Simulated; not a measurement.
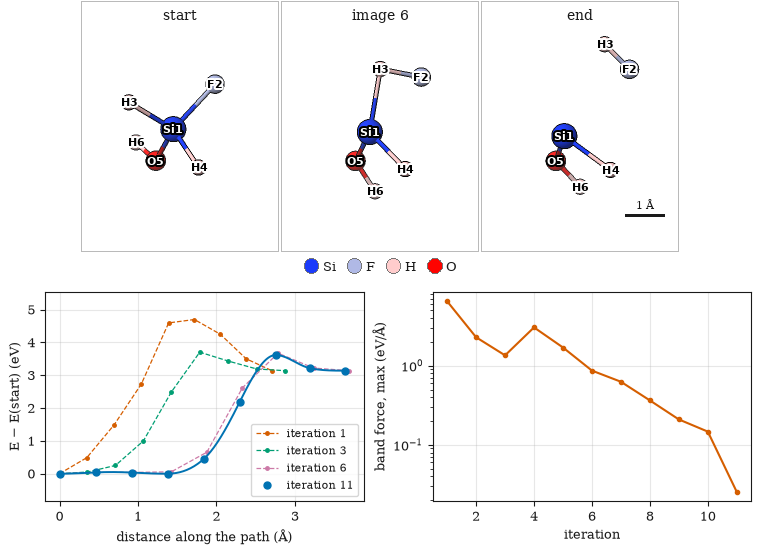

NEB run on SiH$_{3}$OF. Images are numbered from 0 (start) to 8 (end). The plot follows the band through its iterations. Style: ball-and-stick. Shown from a free direction.

These are results of RKS B3LYP-D4/def2-SVP, not measurements. Settings: 7 movable images; climbing image; force threshold 0.05 eV/Å; iteration limit 60; starting path through a guess of the saddle point.

**Judge this run.**

The run is converged, with reservations. The band converged in 11 iterations. The largest component of the band force went from 6.5 to 0.025 eV/Å. The climbing image converged on the top of the path. Its vibrational analysis gives one imaginary mode (1206i cm⁻¹), as a transition state must have. The first iteration put the highest image at 4.70 eV. The highest point, image 6, lies 3.62 eV above the start and 0.48 eV above the end; the end is at +3.14 eV relative to the start.

Cost: 47 s on 1 thread of AMD EPYC 9R45 96-Core Processor (Zen 5), on a shared host, peak memory 0.13 GiB.
